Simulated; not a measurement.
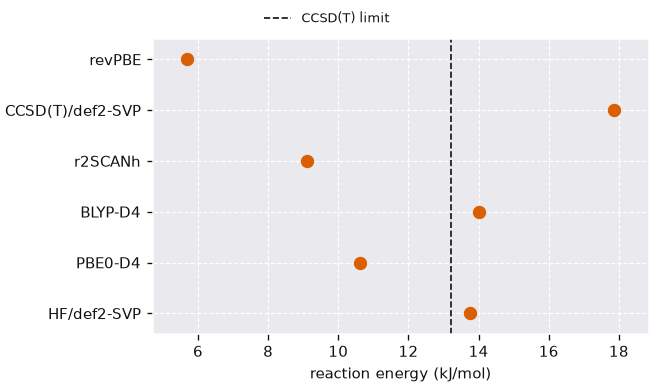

Electronic reaction energy of CH₃FOSn (C[O][Sn][F]) [singlet] + H₂O (O) → SnHOF ([OH][Sn][F]) [singlet] + CH₄O (CO) (SMILES in brackets) at several levels (functionals in def2-TZVPP unless a basis is named), isolated molecules at PBE0-D4 triple-zeta geometries, minima by their frequencies, no zero-point or thermal terms. The line is frozen-core CCSD(T) at the basis limit (MP2 extrapolated from triple and quadruple zeta, plus CCSD(T) less MP2 in a smaller set). No dispersion term is added to revPBE and r2SCANh. The distance of CCSD(T)/def2-SVP and HF/def2-SVP to the limit includes basis error. Core potentials past Kr.

Question: What range do the values span, the line included?

Answer: From 5.7 kJ/mol (revPBE) to 17.9 kJ/mol (CCSD(T)/def2-SVP).

Question: What do zero-point energy and temperature add?

Answer: Zero-point change 3.8 kJ/mol; at 298.15 K and 1 bar the CCSD(T) limit plus thermal terms gives an enthalpy of reaction of 14.0 and a free energy of 11.1 kJ/mol (harmonic PBE0-D4 modes, ideal gas).

Note: outer-core shells are correlated without core-valence functions, which makes the correlated values less sure; spin-orbit coupling is left out, and with Sn it can shift these values; one conformer of each flexible molecule.
